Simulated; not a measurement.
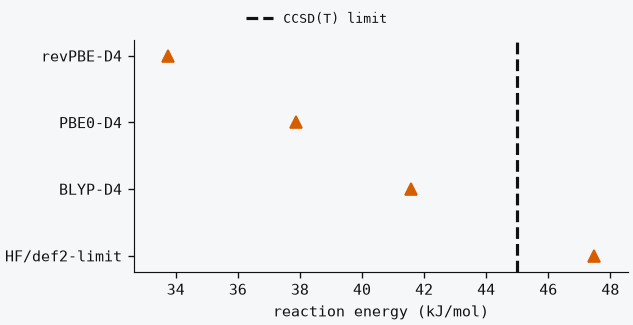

Electronic reaction energy of CH₈BGeN (B[N](C)[GeH3]) + CH₄OS (OCS) → CH₅BOS (BSCO) + CH₇GeN (C[NH][GeH3]) (SMILES in brackets) at several levels (functionals in def2-TZVPP unless a basis is named), isolated molecules at PBE0-D4 triple-zeta geometries, minima by their frequencies, no zero-point or thermal terms. The line is frozen-core CCSD(T) at the basis limit (MP2 extrapolated from triple and quadruple zeta, plus CCSD(T) less MP2 in a smaller set).

**What range do the values span, the line included?**

From 33.7 kJ/mol (revPBE-D4) to 47.5 kJ/mol (HF/def2-limit).

**What do zero-point energy and temperature add?**

Zero-point change 4.8 kJ/mol; at 298.15 K and 1 bar the CCSD(T) limit plus thermal terms gives an enthalpy of reaction of 49.8 and a free energy of 47.8 kJ/mol (harmonic PBE0-D4 modes, ideal gas).

Caveats: no scalar relativity up to krypton; outer-core shells are correlated without core-valence functions, which makes the correlated values less sure; one conformer of each flexible molecule.
